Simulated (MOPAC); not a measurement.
## Energy and gradient calculation of CH5FGeO

The run: energy and gradient calculation of CH5FGeO. Method and program: PM6-D3H4, closed shell, dispersion D3H4 (MOPAC 23.2.5).

The geometry comes from this level: GFN2-xTB.

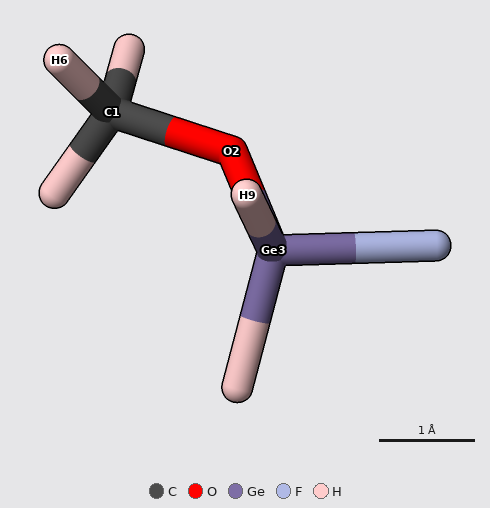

Fig. 1: The structure as given in the input (stick view, seen at a tilt; atoms are numbered from 1 in the order of the input). Sticks mark near contacts. Bond lengths as drawn: C–H 1.09 Å, C–O 1.41 Å, F–Ge 1.72 Å, Ge–H 1.50 Å and Ge–O 1.73 Å.

The input (input.mop)
```
PM6-D3H4 1SCF BONDS GRADIENTS DISP THREADS=1 AUX(PRECISION=6)
CH5FGeO charge 0

C      0.500610 1     1.392670 1    -0.026570 1
O      0.587260 1     0.016160 1     0.286130 1
Ge    -0.520530 1    -1.280700 1    -0.003600 1
F      0.391210 1    -2.567660 1     0.677700 1
H      0.418410 1     1.554050 1    -1.103420 1
H     -0.351750 1     1.862770 1     0.468290 1
H      1.420710 1     1.854260 1     0.333750 1
H     -0.673950 1    -1.630030 1    -1.457970 1
H     -1.771970 1    -1.201520 1     0.825680 1
```

Run on 1 thread of Arm Neoverse V1, 24 GiB of memory available, shared host.

Run as:
```bash
mopac input.mop
```

Log
```
MOPAC v23.2.5
PM6-D3H4 CALCULATION RESULTS

 *  PM6-D3H4   - CORRECT DISPERSION AND HYDROGEN BOND TERMS USING THE D3H4 METHOD
 *  1SCF       - DO 1 SCF AND THEN STOP
 *  THREADS=1  - MULTI-THREADING NOT USED
 *  AUX        - OUTPUT AUXILIARY INFORMATION
 *  GRADIENTS  - ALL GRADIENTS TO BE PRINTED
 *  DISP       - PRINT DISPERSION AND HYDROGEN BOND ENERGIES
 *  BONDS      - FINAL BOND-ORDER MATRIX TO BE PRINTED
PM6-D3H4 1SCF BONDS GRADIENTS DISP THREADS=1 AUX(PRECISION=6)
 CH5FGeO charge 0

   ATOM   CHEMICAL          X               Y               Z
  NUMBER   SYMBOL      (ANGSTROMS)     (ANGSTROMS)     (ANGSTROMS)

     1       C          0.50061000  *   1.39267000  *  -0.02657000  *
     2       O          0.58726000  *   0.01616000  *   0.28613000  *
     3      Ge         -0.52053000  *  -1.28070000  *  -0.00360000  *
     4       F          0.39121000  *  -2.56766000  *   0.67770000  *
     5       H          0.41841000  *   1.55405000  *  -1.10342000  *
     6       H         -0.35175000  *   1.86277000  *   0.46829000  *
     7       H          1.42071000  *   1.85426000  *   0.33375000  *
     8       H         -0.67395000  *  -1.63003000  *  -1.45797000  *
     9       H         -1.77197000  *  -1.20152000  *   0.82568000  *

          CARTESIAN COORDINATES

    NO.       ATOM           X           Y           Z

     1         C          0.5006      1.3927     -0.0266
     2         O          0.5873      0.0162      0.2861
     3        Ge         -0.5205     -1.2807     -0.0036
     4         F          0.3912     -2.5677      0.6777
     5         H          0.4184      1.5541     -1.1034
     6         H         -0.3518      1.8628      0.4683
     7         H          1.4207      1.8543      0.3338
     8         H         -0.6740     -1.6300     -1.4580
     9         H         -1.7720     -1.2015      0.8257

           Empirical Formula: C H5 O Ge F  =     9 atoms

      MOLECULAR POINT GROUP   :   Cs

      RHF CALCULATION, NO. OF DOUBLY OCCUPIED LEVELS = 13

 -------------------------------------------------------------------------------
 PM6-D3H4 1SCF BONDS GRADIENTS DISP THREADS=1 AUX(PRECISION=6)
 CH5FGeO charge 0

     1SCF WAS SPECIFIED, SO BFGS WAS NOT USED
     SCF FIELD WAS ACHIEVED

                              PM6-D3H4 CALCULATION

          FINAL HEAT OF FORMATION =        -97.01925 KCAL/MOL =    -405.92853 KJ/MOL

          TOTAL ENERGY            =     -23840.21555 KCAL/MOL = ELECTRONIC ENERGY + CORE-CORE REPULSION
          ENERGY OF ATOMS         =      23738.15905 KCAL/MOL
                              SUM =       -102.05651 KCAL/MOL
          DISPERSION ENERGY       =         -0.55371 KCAL/MOL
          H - H CORRECTION ENERGY =          5.59097 KCAL/MOL
                              SUM =        -97.01925 KCAL/MOL = FINAL HEAT OF FORMATION

          TOTAL ENERGY            =      -1033.80959 EV
          ELECTRONIC ENERGY       =      -2562.56287 EV
          CORE-CORE REPULSION     =       1528.75328 EV
          COSMO AREA              =        115.02 SQUARE ANGSTROMS
          COSMO VOLUME            =        101.59 CUBIC ANGSTROMS

          GRADIENT NORM           =         76.35776          =       25.45259 PER ATOM
          IONIZATION POTENTIAL    =         10.205540 EV
          HOMO LUMO ENERGIES (EV) =        -10.206  0.772
          NO. OF FILLED LEVELS    =         13
          MOLECULAR WEIGHT        =        124.6383         POINT GROUP:  Cs

          MOLECULAR DIMENSIONS (Angstroms)

            Atom       Atom       Distance
            H     7    F     4     4.55319
            H     9    H     8     2.56988
            H     8    H     7     2.05748

          SCF CALCULATIONS        =          1

          WALL-CLOCK TIME         =      0.023 SECONDS
          COMPUTATION TIME        =      0.011 SECONDS

          LARGEST ATOMIC GRADIENTS

          Atom     Label                     Cartesian Gradients           Cartesian Coordinates       |Gradient|
                                           X          Y          Z        X          Y          Z

             3      Ge                  41.308     14.725     17.228   -0.52053   -1.28070   -0.00360     47.117
             2       O                 -19.893    -37.572     -2.560    0.58726    0.01616    0.28613     42.590
             4       F                 -14.176     15.084     -9.608    0.39121   -2.56766    0.67770     22.821
             7       H                 -18.227      1.664     -9.253    1.42071    1.85426    0.33375     20.509
             6       H                  13.988      0.331    -11.557   -0.35175    1.86277    0.46829     18.148
             5       H                  -0.098      5.925     17.139    0.41841    1.55405   -1.10342     18.134
             1       C                   5.948      8.708      1.298    0.50061    1.39267   -0.02657     10.626
             8       H                  -4.881     -4.258     -0.456   -0.67395   -1.63003   -1.45797      6.493
             9       H                  -3.969     -4.607     -2.229   -1.77197   -1.20152    0.82568      6.477

       FINAL  POINT  AND  DERIVATIVES

   PARAMETER     ATOM    TYPE            VALUE        GRADIENT
      1          1  C    CARTESIAN X     0.500610      5.948459  KCAL/ANGSTROM
      2          1  C    CARTESIAN Y     1.392670      8.708459  KCAL/ANGSTROM
      3          1  C    CARTESIAN Z    -0.026570      1.297754  KCAL/ANGSTROM
      4          2  O    CARTESIAN X     0.587260    -19.892581  KCAL/ANGSTROM
      5          2  O    CARTESIAN Y     0.016160    -37.571697  KCAL/ANGSTROM
      6          2  O    CARTESIAN Z     0.286130     -2.560276  KCAL/ANGSTROM
      7          3 Ge    CARTESIAN X    -0.520530     41.308330  KCAL/ANGSTROM
      8          3 Ge    CARTESIAN Y    -1.280700     14.724599  KCAL/ANGSTROM
      9          3 Ge    CARTESIAN Z    -0.003600     17.227697  KCAL/ANGSTROM
     10          4  F    CARTESIAN X     0.391210    -14.176413  KCAL/ANGSTROM
     11          4  F    CARTESIAN Y    -2.567660     15.083584  KCAL/ANGSTROM
     12          4  F    CARTESIAN Z     0.677700     -9.608329  KCAL/ANGSTROM
     13          5  H    CARTESIAN X     0.418410     -0.098221  KCAL/ANGSTROM
     14          5  H    CARTESIAN Y     1.554050      5.924737  KCAL/ANGSTROM
     15          5  H    CARTESIAN Z    -1.103420     17.138509  KCAL/ANGSTROM
     16          6  H    CARTESIAN X    -0.351750     13.987512  KCAL/ANGSTROM
     17          6  H    CARTESIAN Y     1.862770      0.331455  KCAL/ANGSTROM
     18          6  H    CARTESIAN Z     0.468290    -11.557458  KCAL/ANGSTROM
     19          7  H    CARTESIAN X     1.420710    -18.227346  KCAL/ANGSTROM
     20          7  H    CARTESIAN Y     1.854260      1.664461  KCAL/ANGSTROM
     21          7  H    CARTESIAN Z     0.333750     -9.252820  KCAL/ANGSTROM
     22          8  H    CARTESIAN X    -0.673950     -4.880520  KCAL/ANGSTROM
     23          8  H    CARTESIAN Y    -1.630030     -4.258398  KCAL/ANGSTROM
     24          8  H    CARTESIAN Z    -1.457970     -0.455688  KCAL/ANGSTROM
     25          9  H    CARTESIAN X    -1.771970     -3.969219  KCAL/ANGSTROM
     26          9  H    CARTESIAN Y    -1.201520     -4.607200  KCAL/ANGSTROM
     27          9  H    CARTESIAN Z     0.825680     -2.229389  KCAL/ANGSTROM

   ATOM   CHEMICAL          X               Y               Z
  NUMBER   SYMBOL      (ANGSTROMS)     (ANGSTROMS)     (ANGSTROMS)

     1       C          0.50061000  *   1.39267000  *  -0.02657000  *
     2       O          0.58726000  *   0.01616000  *   0.28613000  *
     3      Ge         -0.52053000  *  -1.28070000  *  -0.00360000  *
     4       F          0.39121000  *  -2.56766000  *   0.67770000  *
     5       H          0.41841000  *   1.55405000  *  -1.10342000  *
     6       H         -0.35175000  *   1.86277000  *   0.46829000  *
     7       H          1.42071000  *   1.85426000  *   0.33375000  *
     8       H         -0.67395000  *  -1.63003000  *  -1.45797000  *
     9       H         -1.77197000  *  -1.20152000  *   0.82568000  *

                             CARTESIAN COORDINATES

   1    C        0.500610000     1.392670000    -0.026570000
   2    O        0.587260000     0.016160000     0.286130000
   3   Ge       -0.520530000    -1.280700000    -0.003600000
   4    F        0.391210000    -2.567660000     0.677700000
   5    H        0.418410000     1.554050000    -1.103420000
   6    H       -0.351750000     1.862770000     0.468290000
   7    H        1.420710000     1.854260000     0.333750000
   8    H       -0.673950000    -1.630030000    -1.457970000
   9    H       -1.771970000    -1.201520000     0.825680000

           Empirical Formula: C H5 O Ge F  =     9 atoms

      MOLECULAR POINT GROUP   :   Cs

                  EIGENVALUES
 -38.22141 -28.60235 -24.46515 -19.73126 -16.17800 -15.82960 -15.46600 -14.71658
 -14.13068 -13.06534 -12.20897 -10.97480 -10.20554   0.77169   0.98197   2.60856
   2.95078   3.94181   5.26190   5.32807   5.87332

              NET ATOMIC CHARGES AND DIPOLE CONTRIBUTIONS

  ATOM NO.   TYPE          CHARGE      No. of ELECS.   s-Pop       p-Pop
    1          C          -0.086322        4.0863     1.07807     3.00826
    2          O          -0.692240        6.6922     1.73533     4.95691
    3         Ge           0.939929        3.0601     1.13707     1.92300
    4          F          -0.464498        7.4645     1.96070     5.50380
    5          H           0.107848        0.8922     0.89215
    6          H           0.107759        0.8922     0.89224
    7          H           0.145980        0.8540     0.85402
    8          H          -0.029410        1.0294     1.02941
    9          H          -0.029047        1.0290     1.02905
 DIPOLE           X         Y         Z       TOTAL
 POINT-CHG.    -4.010     2.783    -2.473     5.472
 HYBRID         0.562    -0.146     0.298     0.653
 SUM           -3.448     2.637    -2.175     4.855

          ATOMIC ORBITAL ELECTRON POPULATIONS

     Atom    s        px        py        pz
    1  C   1.07807   1.13727   0.76992   1.10107
    2  O   1.73533   1.75838   1.30355   1.89498
    3 Ge   1.13707   0.63605   0.48455   0.80240
    4  F   1.96070   1.86827   1.71608   1.91945
    5  H   0.89215
    6  H   0.89224
    7  H   0.85402
    8  H   1.02941
    9  H   1.02905

          BONDING CONTRIBUTION OF EACH M.O.

  0.1868  1.4548  1.5401  1.5966  1.6845  1.3326  1.4801  0.5097  0.2586  1.4605
  1.5049  1.0244  0.8865 -1.7273 -1.4320 -2.0567 -1.9156 -1.8292 -1.9990 -1.9918
 -1.9686

            (VALENCIES)   BOND ORDERS

     1  C     (3.863)     5  H 0.974     6  H 0.974     7  H 0.965     2  O 0.922     3 Ge 0.015     4  F 0.011

     2  O     (1.831)     1  C 0.922     3 Ge 0.802     8  H 0.030     9  H 0.029     4  F 0.020     5  H 0.013
                          6  H 0.013

     3 Ge     (3.443)     8  H 0.927     9  H 0.927     2  O 0.802     4  F 0.760     1  C 0.015     7  H 0.011

     4  F     (0.828)     3 Ge 0.760     2  O 0.020     9  H 0.018     8  H 0.018     1  C 0.011

     5  H     (0.988)     1  C 0.974     2  O 0.013

     6  H     (0.988)     1  C 0.974     2  O 0.013

     7  H     (0.979)     1  C 0.965     3 Ge 0.011

     8  H     (0.999)     3 Ge 0.927     2  O 0.030     9  H 0.022     4  F 0.018

     9  H     (0.999)     3 Ge 0.927     2  O 0.029     8  H 0.022     4  F 0.018

 *                    *
 * JOB ENDED NORMALLY *
 *                    *

 TOTAL JOB TIME:             0.04 SECONDS

 == MOPAC DONE ==
```

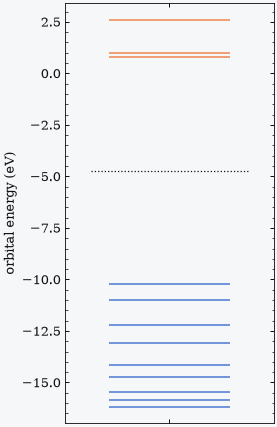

Fig. 2: Orbital energies near the frontier; the dotted line parts filled from empty levels, and levels within 0.02 eV of each other stand side by side. Highest filled −10.21 eV, lowest empty 0.77 eV, 10.98 eV apart.

Results in brief

```csv
quantity,value
outcome,converged
total energy,−37.991802 hartree
dispersion energy,−0.000882 hartree
heat of formation,−97.02 kcal/mol
basis functions,21
largest force,2.043 eV/Å
HOMO,−10.21 eV
LUMO,0.77 eV
dipole moment,4.85 D
peak memory,0.076 GiB
```

Notes

MOPAC's energies along a path are heats of formation.
